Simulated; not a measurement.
BNH$_{6}$O$_{2}$: several calculations on one system

**1. Relaxation**

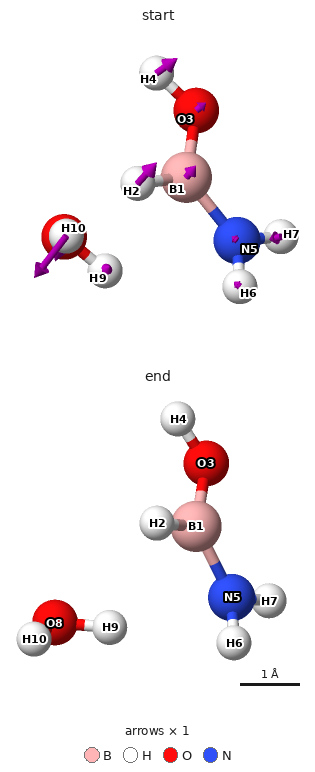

The structure of BNH6O2 before (top) and after (bottom) a relaxation, at one scale. The purple arrows give the displacements, at their true length.

A ball-and-stick model, seen at a tilt.

The run was meant to prepare an end point of a later path (reaction) calculation, from a guessed geometry; whether the relaxed structure still is that end point isn't judged here.

All numbers below come from RHF/def2-SVP. (no spin polarisation; force threshold 0.03 eV/Å; at most 50 steps)

### Summarise the run.

H10 moves most after the best rigid fit: 0.97 Å. Largest moves by element: H 0.97 Å, O 0.49 Å, B 0.28 Å, N 0.12 Å. Among the contacts that change: O8–H10 0.968 → 0.945 Å, B1–H2 1.197 → 1.204 Å. After 12 accepted moves (16 points after the start) the energy has fallen by 20.5 kJ/mol. Largest force component: 1.3 eV/Å at the start, 0.0098 eV/Å at the end. The line search rejected the trial steps at points 4, 7, 9, 15 of the run, counted from 0. The forces were under the threshold at step 6 (counted from 0), but the run went on from there.

Limits of the set-up: Hartree-Fock leaves out electron correlation.

**2. Relaxation**

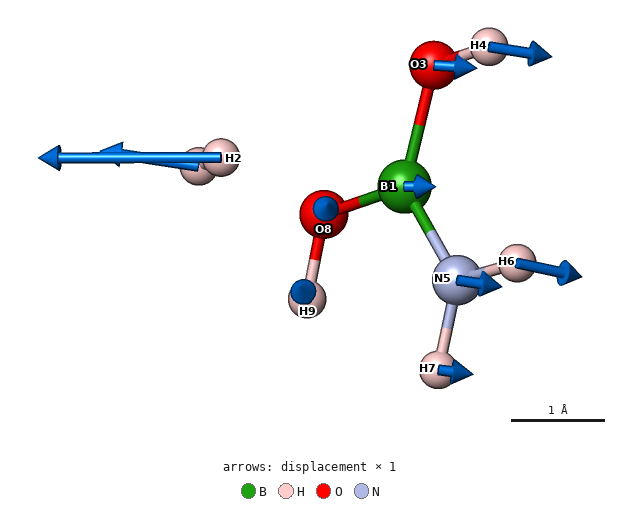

A relaxation of BNH6O2. The starting structure is drawn; blue arrows show the displacements, at their true length. The two geometries are superimposed by the best rigid fit.

A ball-and-stick model, seen at a tilt.

The run was meant to prepare an end point of a later path (reaction) calculation, from a guessed geometry; whether the relaxed structure still is that end point isn't judged here.

Theory: RHF/def2-SVP. Settings: no spin polarisation; force threshold 0.03 eV/Å; at most 50 steps.

> What happened in the run?

The largest move after the best rigid fit is that of an H atom, 2.03 Å. Largest moves by element: H 2.03 Å, N 0.52 Å, O 0.50 Å, B 0.36 Å. Among the contacts that change: H–H 0.710 → 0.748 Å, B–O 1.383 → 1.363 Å. The energy falls by 0.287 eV in 21 accepted moves (23 points after the start). The largest force component goes from 1.6 to 0.013 eV/Å. The line search rejected the trial steps at points 5, 10 of the run, counted from 0. The forces were under the threshold at step 11 (counted from 0), but the run went on from there. Cost: 37 s on 1 thread of Intel(R) Xeon(R) Platinum 8488C (Sapphire Rapids) (shared host), peak memory 0.16 GiB.

Limits of the set-up: the start holds two separate molecules, 2.2 Å apart at their closest, whose relative position is a soft coordinate and is computed without a dispersion correction; Hartree-Fock leaves out electron correlation.

**3. Path**

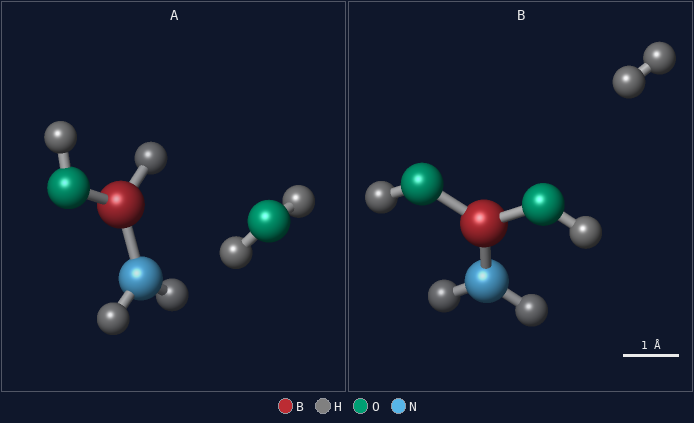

The two relaxed end points of a path for BNH$_{6}$O$_{2}$, made up at the start of BNH4O and H2O. Style: ball-and-stick. Shown from a free direction.

Level of theory: RHF/def2-SVP.

Settings: 5 movable images; climbing image; force threshold 0.05 eV/Å; iteration limit 60.

Start:
```xyz
10

B    -0.0393   -0.5496   -0.3097
H     0.0515   -1.0701    0.7726
O     1.0404   -0.3867   -1.1123
H     1.8579   -0.6560   -0.7289
N    -1.2954   -0.0883   -0.7503
H    -2.1440   -0.3201   -0.2794
H    -1.4254    0.2579   -1.6800
O    -0.3294    2.3713    1.1632
H    -0.7742    1.8917    0.4782
H    -0.6248    1.9743    1.9681
```

End:
```xyz
10

B    -0.0661    0.3426   -0.6872
H    -0.2318    0.8206    3.6956
O     1.1437   -0.2359   -0.9138
H     1.1477   -0.9362   -1.5430
N    -1.2445   -0.0782   -1.3640
H    -1.2602   -0.8135   -2.0383
H    -2.1436    0.3252   -1.2082
O    -0.0826    1.3509    0.2291
H    -0.9202    1.7567    0.3708
H    -0.0251    0.8922    2.9807
```

> Predict the minimum-energy path and its barrier.

The energy climbs by 57.8 kcal/mol to image 3 and then falls by 74.1 kcal/mol, so the end point sits at −16.3 kcal/mol. Breaking: B1–H2 (1.20 → 1.40 at the top → 4.41 Å), O8–H10 (0.94 → 1.22 at the top → 2.79 Å). Forming: B1–O8 (3.28 → 1.58 at the top → 1.36 Å), H2–H10 (3.34 → 1.03 at the top → 0.75 Å). The band converged in 30 iterations. The largest component of the band force went from 9.2 to 0.038 eV/Å. The climbing image converged on the top of the path. Its vibrational analysis gives one imaginary mode (1860i cm⁻¹), as a transition state must have.

Energies of the converged images:

```csv
image,path (Å),E (kcal/mol)
0,0.00,0.0
1,1.21,5.1
2,2.42,13.0
3,3.63,57.8
4,5.09,-10.5
5,6.55,-16.0
6,8.02,-16.3
```

The geometry at the top of the path:

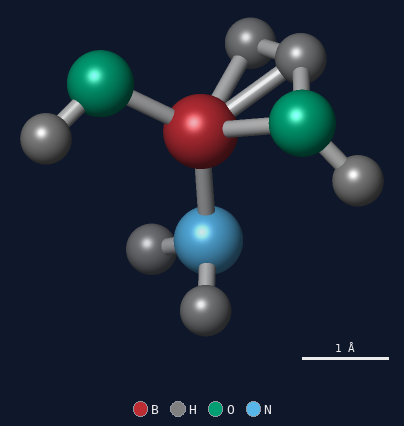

Limits of the set-up: the start holds two separate molecules, 2.4 Å apart at their closest, whose relative position is a soft coordinate and is computed without a dispersion correction; Hartree-Fock leaves out electron correlation.
